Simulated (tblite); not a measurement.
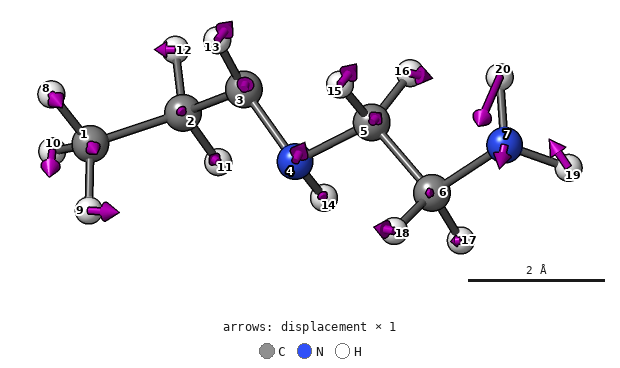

A relaxation of C5H13N2 (multiplicity 2). The starting structure is drawn; purple arrows show the displacements, at their true length. The two geometries are superimposed by the best rigid fit.

Style: ball-and-stick. Shown at a tilt.

Computed with GFN2-xTB geometry optimisation, gas phase (tblite 0.8.0). 

### What did the optimiser do to the structure, and how much energy did it gain?

The atom that moves furthest after the best rigid fit is H20 (1.35 Å). Largest moves by element: H 1.35 Å, N 0.43 Å, C 0.35 Å. Some distances before and after: N7–H19 1.068 → 1.015 Å, N4–H14 1.064 → 1.013 Å, C1–C2 1.491 → 1.541 Å, C5–H15 1.137 → 1.095 Å. Bond angles that change, for instance: C3–N4–C5 107.5° → 119.3°, C5–N4–H14 104.8° → 113.2°, C5–C6–N7 107.1° → 114.6°. Groups turn about C6–N7 by about 65°. The energy falls by 67.6 kJ/mol in 131 geometry steps.

The GFN2-xTB geometry optimisation behind this (20 atoms in its input) needed 0.62 s on one thread of Arm Neoverse V2, with a peak memory of 0.18 GiB. The host was shared, so the time is rough.
